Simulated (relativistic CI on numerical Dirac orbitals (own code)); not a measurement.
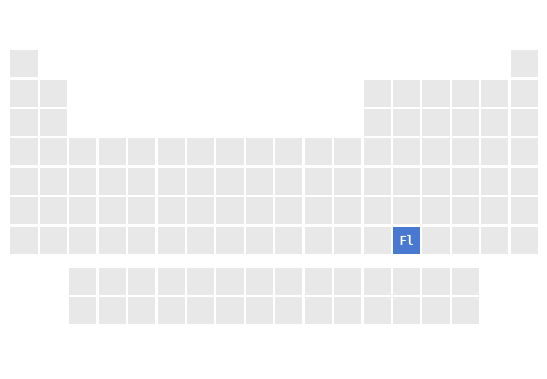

*The place of flerovium in the periodic table.*

## Run report: Fl, relativistic CI calculation

System: Fl.
Method: Dirac-Coulomb-Breit CI, KLI orbitals optimised for each configuration, model QED (radiative potential, 1s self-energy scaled to tabulated hydrogen-like ionisation energies), numerical settings as typed (relativistic CI on numerical Dirac orbitals, in-house).

Input file:
```
atom Fl  Z=114  charge=0  electrons=114
nucleus A=290  rms_radius_fm=6.1036
hamiltonian dirac-coulomb  breit=on  qed=on  c_scale=1
orbitals kli  potential=per-configuration
slater_scale 1
correlation none
mixing on
grid step=0.0125 r_max=323.6
scf mixing=0.4 start=green max_iterations=98 tolerance=2e-08 node_fill=0.05
configurations
  [Rn] 5f14 6d10 7s2 7p2
  [Rn] 5f14 6d10 7s2 7p 7d 8s
end
```

The run was one of a batch that the task file lists, launched with:
```bash
python <driver script> task.json out
```

The program writes its results to a structured record and prints no log; tables and figures of this report are taken from that record.

Outcome:

```tsv
quantity	value
outcome	refused by the program
hardware	1 CPU thread, shared host
```

What went wrong:

The input is odd on purpose: configuration. The program refused the input; the driver noted: configuration [Rn] 5f14 6d10 7s2 7p 7d 8s has 115 electrons, the ion has 114.
